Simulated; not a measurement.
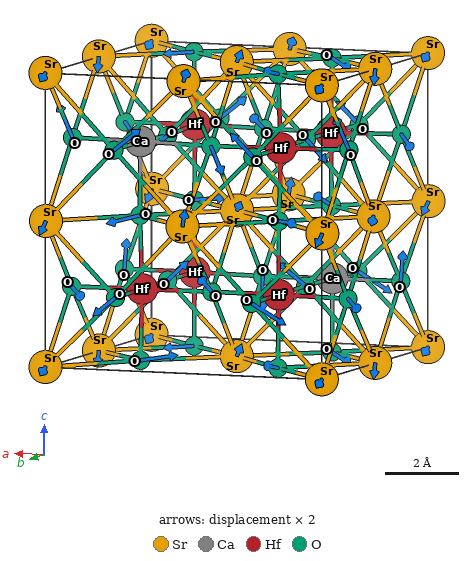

A relaxation of a defect cell of composition Sr8Ca2Hf6O24. The starting structure is drawn; blue arrows show the displacements, magnified 2 times.

Style: ball-and-stick. Shown: the cell of the calculation, from a free direction.

These are results of DFT, PBEsol, PAW, plane waves, not measurements. (plane-wave cutoff 420 eV; k-point mesh 1 × 1 × 1; mesh shifted by (0.25, 0.25, 0.25); no spin polarisation; atoms relaxed in a fixed cell; force threshold 0.03 eV/Å; at most 80 steps)

### Atoms of which element are displaced furthest, and by how much?

Oxygen: up to 0.60 Å, against 0.29 Å for strontium.

### What happened in the run?

The atom that moves furthest is an O atom (0.60 Å roughly along [0 −1 −2]). By element the largest moves are O 0.60 Å, Sr 0.29 Å, Hf 0.05 Å, Ca 0.02 Å. The cell doesn't change. Some distances before and after: O–Sr 2.857 → 3.592 Å, O–Sr 2.885 → 3.616 Å, O–Sr 2.907 → 3.635 Å, O–Sr 2.889 → 3.591 Å. Bond angles that change, for instance: Ca–O–Hf 178.3° → 147.3°, Ca–O–Hf 178.2° → 147.6°, Ca–O–Hf 179.7° → 150.1°. The energy falls by 4.829 eV per cell of the calculation in 15 geometry steps. The largest force component goes from 3.3 to 0.023 eV/Å.

Limits of the set-up: the periodic images lie only 8.2 Å apart, so the values are limited by the cell's size.

The PBEsol relaxation behind this (40 atoms in its input) took 82 s (wall time) on 7 threads of Arm Neoverse V2. Command: `dft run in.yaml --threads 7 --pin off --max-ram 13300MiB --runs-dir r --events-out ev --progress --plain`. The host was shared with other jobs. The program was a development build.
